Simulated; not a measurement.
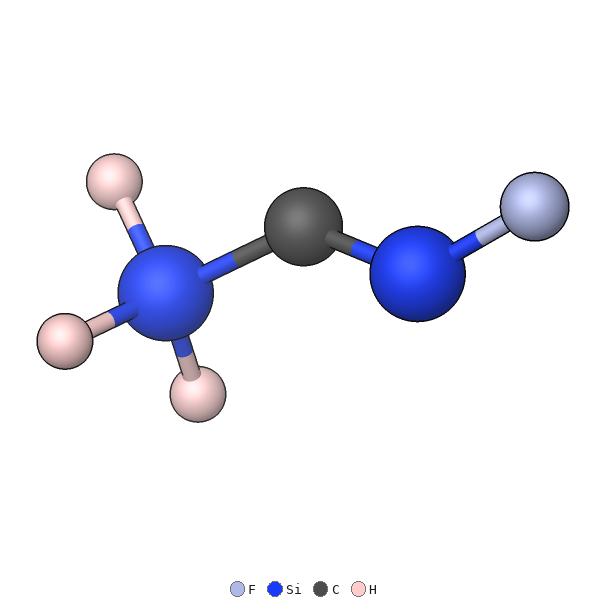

The picture shows a molecular structure as a ball-and-stick model. Every bond is drawn as one stick, whatever its order.

The computed structure is the end point of a PBE0-D4/def2-TZVP optimisation. No frequency run is at hand to confirm it as a minimum.

Identify the structure.

It has 7 atoms: 1 carbon, 3 hydrogen, 1 fluorine and 2 silicon (CH₃FSi₂). This geometry has Cs symmetry. Coordination: 1 Si bent; 1 C bent; 1 Si tetrahedral.

Run time: the PBE0-D4/def2-TZVP run behind this (7 atoms in its input) took 8.5 s on 2 threads of AMD EPYC 9R45. The host was shared, so the time is rough. The program was a development build.
